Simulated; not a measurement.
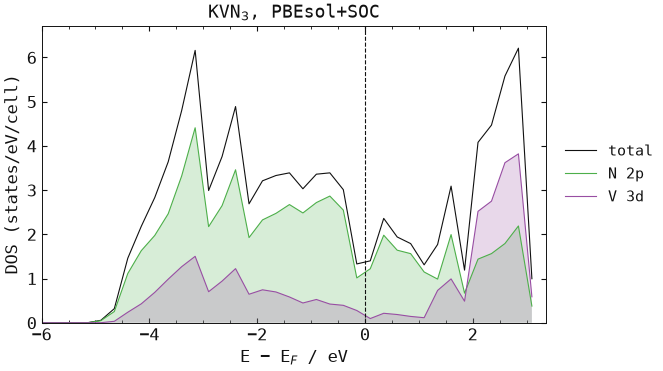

(Drawn from a calculation with the program.)

Density of states. Energies are counted from the Fermi level. The partial curves are projected on Löwdin-orthogonalised atomic shells.

Input of the run:

```
crystal:
  lattice:
    - [4.001925, 0.001369, 0.000529]
    - [0.001369, 4.001566, 1.8e-05]
    - [0.000537, 1.8e-05, 4.069111]
  atoms:
    - { symbol: V, position: [0.504083, 0.488187, 0.50538], spin: 2, spin_axis: [0.69094, 0.62798, 0.35811] }
    - { symbol: "N", position: [0.495545, 0.489642, 0.04295] }
    - { symbol: K, position: [0.992489, 0.012471, 0.009074] }
    - { symbol: "N", position: [0.504292, 0.985079, 0.549316] }
    - { symbol: "N", position: [0.002407, 0.517922, 0.554598] }
kpoints:
  mp_grid: { grid: [5, 5, 5], shift: [0.5, 0.5, 0.0] }
magnetization:
  noncollinear: true
  spin_orbit: true
scf:
  occupations: { method: fermi_dirac }
  lower_state_search: "off"
  max_iter: 200
hamiltonian:
  pseudopotentials: { kind: paw_fr }
  xc: pbesol
basis:
  ecutwfc: 420
  fft_grid_basis: typed
output:
  forces: true
  stress: true
  eigenvalues: true
  bader: true
  populations: true
  elf: true
  write_potential: true
  volumetric_format: npy
  dos:
    e_range: [-12, 8]
    de: 0.05
    projected: { site_lists: { K: [K], "N": ["N"], V: [V] } }
    method: { smearing: { sigma: 0.1, scheme: gaussian } }
checkpoint:
  read: saved_state
```

> Metal or insulator, and how many states lie at the Fermi level?

It is a metal. The density of states at the Fermi level is about 1.4 per eV and cell (mean within 0.25 eV), or 0.27 per atom.

> What carries the states at the Fermi level?

By projected weight, the states within 0.3 eV of the Fermi level are N 2p (85 %) and V 3d (15 %).

The run is magnetic, with a net spin moment of 2.8 μB a cell, so time reversal doesn't pair the spinor levels. The structure was built from a prototype or by substitution, so it need not be a known phase. The atoms aren't at rest in this cell (largest force 1.6 eV/Å), so the relaxed material can differ. The cell is at −10 GPa in this functional.

Run time: the run behind this (5 atoms in its input) took 2.4 min (wall time) on 2 threads (processor not recorded). The program was a development build.
